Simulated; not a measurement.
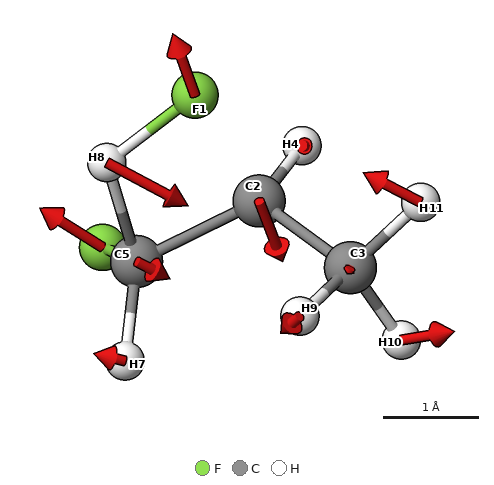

This is a saddle-point search of C3H6F2 (coarse preliminary run). The starting structure is drawn; red arrows show the displacements, magnified 5 times. The two geometries are superimposed by the best rigid fit.

Style: ball-and-stick. Shown from a free direction.

The reaction that was planned forms F1–H8 and breaks F1–C2, C5–H8 (atoms numbered from 1 in input order).

Method: RKS PBE0-D4/def2-SVP.

### What happened in the run?

The search converged after 11 steps with a largest force component of 0.0015 eV/Å and a curvature of −28.31 eV/Å² along the mode that it followed. An H atom moves most after the best rigid fit: 0.20 Å. Largest moves by element: H 0.20 Å, C 0.19 Å, F 0.17 Å. Near-neighbour distances that change, for instance: C–F 1.575 → 1.915 Å, C–C 1.483 → 1.407 Å, C–H 1.388 → 1.336 Å, F–H 1.229 → 1.267 Å. Bond angles that change, for instance: H–C–H 120.7° → 113.7°, F–C–H 117.0° → 111.6°, C–C–H 115.8° → 119.8°. The run took of the order of 2.4 core-minutes on a shared host.
